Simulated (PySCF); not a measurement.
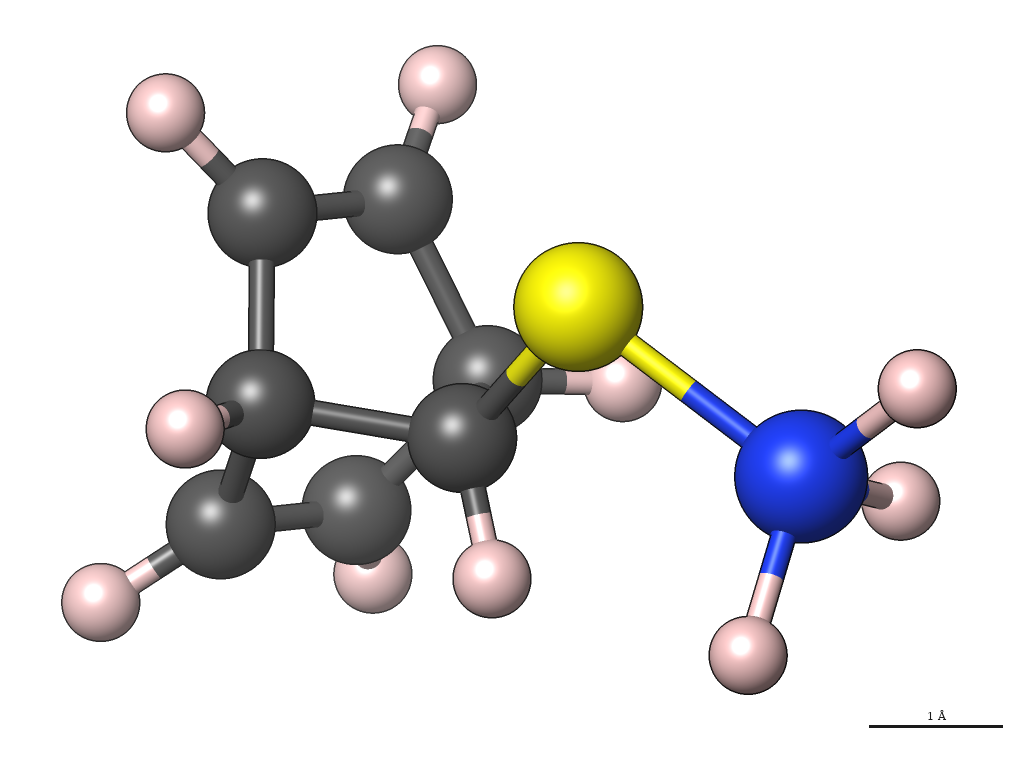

Rendered structure (ball-and-stick style). Colours: silicon blue, sulfur yellow, carbon dark grey, hydrogen pink.

Computed geometry: PBE0-D3(BJ)/def2-SVP optimisation. No frequency run is at hand to confirm it as a minimum.

Description:

Formula C₇H₁₀SSi. Its SMILES string is `[SiH3]S[C@H]1[C@H]2C=C[C@@H]1C=C2`. Independent rings (smallest set): 2 of 5 members. Among its groups: alkene, Si–H bond. This geometry has C1 symmetry. Coordination, clear cases only: 1 Si tetrahedral; 1 S bent; 2 C tetrahedral; 4 C trigonal planar.

Time and hardware: the PBE0-D3(BJ)/def2-SVP geometry optimisation behind this took 6.5 min (wall time) on one thread of Intel Xeon Platinum 8175M. Shared host.
